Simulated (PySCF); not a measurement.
C$_{5}$H$_{10}$GeO

```xyz
17

C     2.6306   -0.4252    0.2468
O     1.6609   -0.0245   -0.6732
C     0.3760   -0.5068   -0.3438
C    -0.5836   -0.1755   -1.4477
C    -1.7626    0.3598   -1.1768
C    -2.1696    0.6461    0.2377
Ge   -0.4928    0.3621    1.2588
H     2.7296   -1.5185    0.2735
H     2.3759   -0.0762    1.2612
H     3.5726    0.0198   -0.0672
H     0.4224   -1.6037   -0.2239
H    -0.2563   -0.3823   -2.4550
H    -2.4662    0.5975   -1.9627
H    -2.9477   -0.0536    0.5502
H    -2.5950    1.6469    0.3191
H     0.1596    1.6443    1.7026
H    -0.6610   -0.4983    2.4908
```

Geometry: GFN2-xTB.

These are results of CAM-B3LYP/def2-SVPD, SCF density, gas phase (PySCF 2.14.0), not measurements.

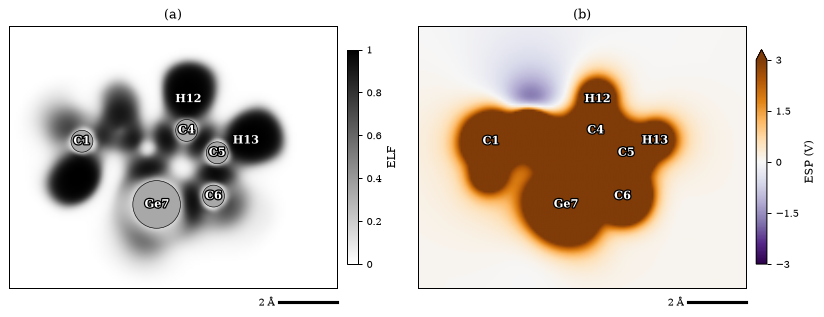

Figure 1. (a) electron localisation function; (b) molecular electrostatic potential on the plane of atoms C5, C6 and Ge7. Grey discs cover the atomic cores in the ELF map.

Question: Read the bonding off the picture.

Answer:
- The section cuts through C, Ge and H sites.
- C–C (1.32 Å): the ELF peaks at about 0.95 between the atoms: a short, multiple covalent bond.
- C–Ge (1.98 Å): the ELF peaks at about 0.95 in the valence shell of C, 0.7 Å from its nucleus, and is about 0.70 at the midpoint.
- C–H (1.08 Å): the ELF climbs to about 1 towards the hydrogen, as it does in any bond to H (a covalent bond by its length).
- C–C (1.50 Å): the ELF peaks at about 0.95 between the atoms, as expected for a shared electron pair.
- The ELF also peaks beside O2, away from the bonds: lone-pair regions.
- In this plane, outside the dense part of the molecule, the potential is most negative (−1.7 V) near O2, which lies off the plane.

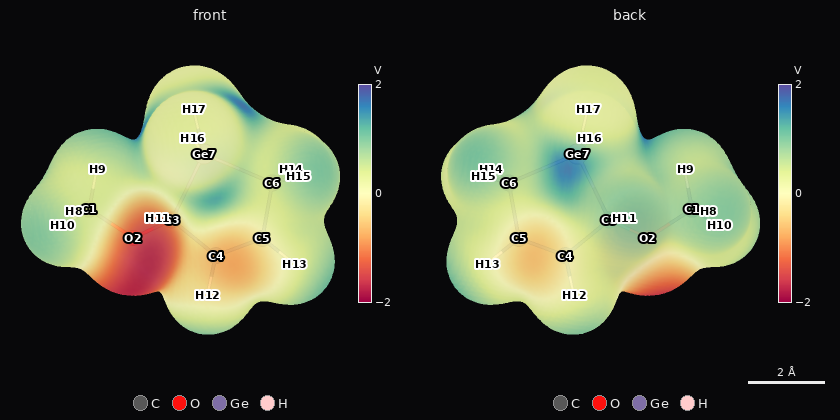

Figure 2. The electrostatic potential painted on the density surface at 0.004 e/bohr³, seen from the front and from behind; red is negative and blue positive.

Question: Where is the surface potential most negative and most positive?

Answer: The most negative region (about −1.8 V, or −42 kcal/mol for a unit charge) lies over O2, the most positive (about +1.6 V, or +37 kcal/mol for a unit charge) over Ge7. O2 is a likely acceptor of a hydrogen bond.

Question: What dipole moment does the calculation give?

Answer: Its dipole moment is 1.13 D.

The TDDFT CAM-B3LYP/def2-SVPD run behind this (17 atoms in its input) took 3.7 min of wall time on one thread of Intel Xeon at 2.5 GHz, with a peak memory of 1.1 GiB. The host was shared with other jobs.
